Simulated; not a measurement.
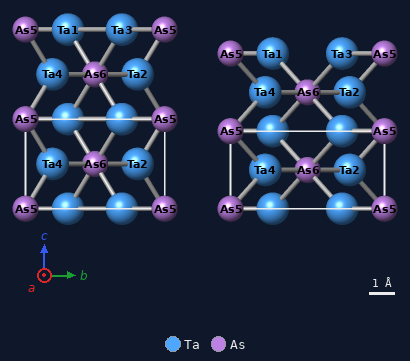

Two geometries of solid Ta2As (built on the rutile_136 type) (coarse preliminary run), drawn at one scale. One is the start of a relaxation, the other its converged end. Style: ball-and-stick. Shown: the cell of the calculation, repeated 1 × 1 × 2 with one cell outlined, along the a axis.

Level of theory: DFT PBE, scalar-relativistic, plane waves, PAW. (plane-wave cutoff 420 eV; k-point mesh 4 × 4 × 6; occupations gaussian; smearing width 0.1 eV; no spin polarisation; cell and atoms relaxed; force threshold 0.04 eV/Å; at most 70 steps)

> Which of the two is the end point?

The right one is the relaxed one. Case: rutile type (P4_2/mnm, No. 136). The energy falls by 112 meV per atom in 8 accepted moves (10 points after the start). The largest force component goes from 1.1 to 0.0051 eV/Å. The pressure goes from 14.02 to 0.17 GPa. The line search rejected the trial step at point 7 of the run. The SCF was repeated once at an unchanged geometry on a basis and grid sized afresh for the cell, which shifted the energy by 2.1 meV per atom at most. The largest moves relative to the cell, 0.28 Å, are those of Ta1, Ta2, Ta3 and Ta4. Ta1 goes along [−1 −1 0]. As stays in place. The volume changes by +6.1 %, with a = b 5.633 → 6.236 Å (+10.7 %), c 3.628 → 3.143 Å (−13.4 %). Among the contacts that change: Ta1–Ta3 3.091 → 3.977 Å, As5–As5 3.628 → 3.143 Å, Ta1–Ta1 3.628 → 3.143 Å, Ta1–As6 2.383 → 2.534 Å. Bond angles that change, for instance: Ta1–As6–Ta1 99.1° → 76.6°, Ta1–As6–Ta3 80.9° → 103.4°, As5–Ta2–As5 99.1° → 76.6°. The space group stays P4_2/mnm (No. 136).

Time and hardware: the PBE cell relaxation behind this (6 atoms in its input) took 3.5 min of wall time on one thread of AMD EPYC 7R43 (Zen 3), with a peak memory of 0.49 GiB. The command was `dft run input.yaml --threads 1 --pin off --max-ram 2560MiB --backend cpu --events-out ev --progress --plain --runs-dir out`. The host was shared, and the program was a development build.
